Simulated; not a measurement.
## C3H7NSi: geometry relaxation

System: C3H7NSi.
Method: RKS BHLYP-D4/STO-3G.

It belongs to a series of runs on one base structure; here: end point A relaxed.

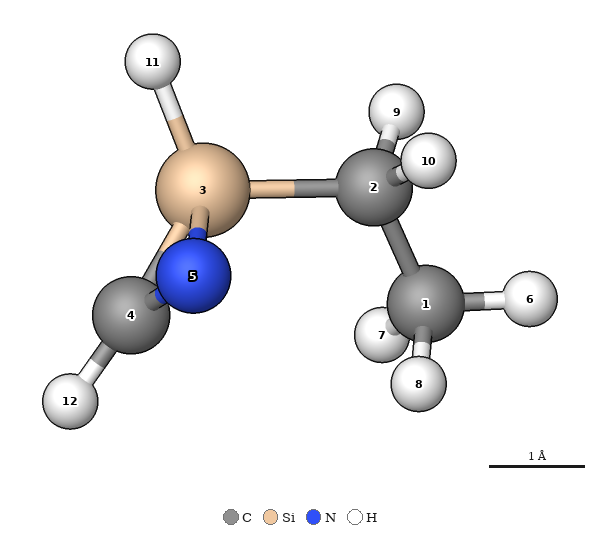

Figure 1. The structure as given in the input (ball-and-stick view, seen at a tilt; atoms are numbered from 1 in the order of the input). Bond lengths as drawn: C–C 1.47 Å, C–H 1.07 to 1.15 Å, C–N 1.21 Å, C–Si 1.66 to 1.86 Å, H–Si 1.50 Å and N–Si 1.81 Å.

Input:
```yaml
crystal:
  periodic: [false, false, false]
  atoms:
    - { symbol: C, position_ang: [-0.6617, 0.6715, 1.2463] }
    - { symbol: C, position_ang: [0.64, 0.2168, 0.7416] }
    - { symbol: Si, position_ang: [0.5838, -0.958, -0.6964] }
    - { symbol: C, position_ang: [-0.5067, -0.8073, -1.9437] }
    - { symbol: "N", position_ang: [0.2563, 0.1076, -2.125] }
    - { symbol: H, position_ang: [-0.5769, 1.407, 2.0853] }
    - { symbol: H, position_ang: [-1.3204, -0.1113, 1.5635] }
    - { symbol: H, position_ang: [-1.2056, 1.2839, 0.4455] }
    - { symbol: H, position_ang: [1.1583, -0.2473, 1.6256] }
    - { symbol: H, position_ang: [1.2579, 1.0915, 0.5016] }
    - { symbol: H, position_ang: [1.9189, -1.582, -0.9658] }
    - { symbol: H, position_ang: [-1.467, -1.1276, -2.4444] }
basis:
  gaussian: { orbitals: STO-3G }
hamiltonian:
  xc: bhlyp
  dispersion: d4
relax:
  f_tol: 0.02
  max_steps: 50
```

Launch command:
```bash
dft run input.yaml --threads 1 --pin off --max-ram 2048MiB --backend cpu --events-out ev --progress --plain --runs-dir out
```

The program's output:
```
Error: YAML parse error: error: line 19 column 7: hamiltonian.xc: unknown variant `bhlyp`, expected one of `lda`, `lda-pw`, `pw92`, `pbe`, `pbesol`, `rpbe`, `revpbe`, `blyp`, `pbe0`, `revpbe0`, `b3lyp`, `b3lyp5`, `hse06`, `wpbeh`, `hiss`, `lc_wpbe`, `cam_b3lyp`, `hf`, `r2scan`, `r2scanh`, `r2scan0`, `r2scan50`
  --> <input>:19:7
   |
17 |   gaussian: { orbitals: STO-3G }
18 | hamiltonian:
19 |   xc: bhlyp
   |       ^ hamiltonian.xc: unknown variant `bhlyp`, expected one of `lda`, `lda-pw`, `pw92`, `pbe`, `pbesol`, `rpbe`, `revpbe`, `blyp`, `pbe0`, `revpbe0`, `b3lyp`, `b3lyp5`, `hse06`, `wpbeh`, `hiss`, `lc_wpbe`, `cam_b3lyp`, `hf`, `r2scan`, `r2scanh`, `r2scan0`, `r2scan50`
20 |   dispersion: d4
21 | relax:
   |
```

What the run reported:

- outcome: refused by the program
- hardware: 1 CPU thread, shared host

What went wrong:

The program refused the input: “YAML parse error: error: line 19 column 7: hamiltonian.xc: unknown variant `bhlyp`, expected one of `lda`, `lda-pw`, `pw92`, `pbe`, `pbesol`, `rpbe`, `revpbe`, `blyp`, `pbe0`, `revpbe0`, `b3lyp`, `b3lyp5`, `hse06`, `wpbeh`, `hiss`, `lc_wpbe`, `cam_b3lyp`, `hf`, `r2scan`, `r2scanh`, `r2scan0`, `r2scan50` --> …”

Run time: the BHLYP-D4/STO-3G relaxation behind this (12 atoms in its input) lasted 0.36 s of wall time on one thread (processor not recorded). The program was a development build.
